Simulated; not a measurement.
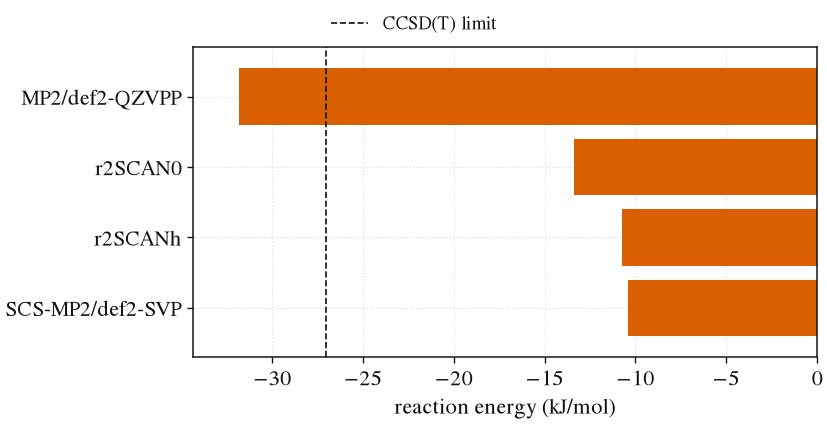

Electronic reaction energy of C₆H₆O₂ (Oc1ccccc1O) + CH₄ (C) → C₇H₈O (Cc1ccccc1O) + H₂O (O) (SMILES in brackets) at several levels (functionals in def2-TZVPP unless a basis is named), isolated molecules at PBE0-D4 triple-zeta geometries, minima by their frequencies, no zero-point or thermal terms. The line is frozen-core CCSD(T) at the basis limit (MP2 extrapolated from triple and quadruple zeta, plus CCSD(T) less MP2 in a smaller set). The distance of MP2/def2-QZVPP and SCS-MP2/def2-SVP to the limit includes basis error.

**Which level comes closest to the line (CCSD(T) limit), and which misses most?**

Closest MP2/def2-QZVPP (−31.8 kJ/mol), against −27.0 kJ/mol; farthest SCS-MP2/def2-SVP (−10.4 kJ/mol).

**What range do the values span, the line included?**

From −31.8 kJ/mol (MP2/def2-QZVPP) to −10.4 kJ/mol (SCS-MP2/def2-SVP).
